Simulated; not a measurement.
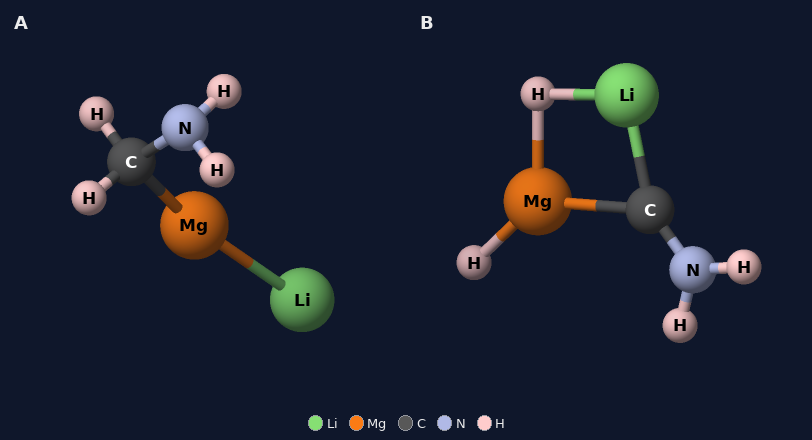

2 stationary structures of one formula. Geometries: PBE0-D4/def2-TZVP. Electronic energies: RHF-CCSD(T) (frozen core)/def2-TZVPP, without zero-point energy. No frequency run is at hand to confirm each as a minimum. Each is one conformer, not always the lowest.

> Rank them by energy, lowest first.

A is lowest (Cs); B lies 19.0 kcal/mol above it (Cs).

Give E(B) − E(A) in kcal/mol at these levels too: PBE0-D4/def2-TZVPP; ωB97M-V/def2-TZVPP; RHF-CCSD(T) (frozen core)/def2-TZVPP; r2SCAN-D4/def2-TZVPP; PBE-D4/def2-TZVPP; B3LYP-D4/def2-TZVPP; PBE0-D4/def2-TZVP.

| level | E(B) − E(A) (kcal/mol) |
| --- | --- |
| PBE0-D4/def2-TZVPP | +21.9 |
| ωB97M-V/def2-TZVPP | +13.8 |
| RHF-CCSD(T) (frozen core)/def2-TZVPP | +19.0 |
| r2SCAN-D4/def2-TZVPP | +18.2 |
| PBE-D4/def2-TZVPP | +21.9 |
| B3LYP-D4/def2-TZVPP | +14.9 |
| PBE0-D4/def2-TZVP | +21.8 |

Cost: 14 timed runs behind this (inputs of 8 atoms) needed 2.9 to 85 s of wall time each (median 6.5 s), on 2 threads of Arm Neoverse N1. The hosts were shared, and the program was a development build.
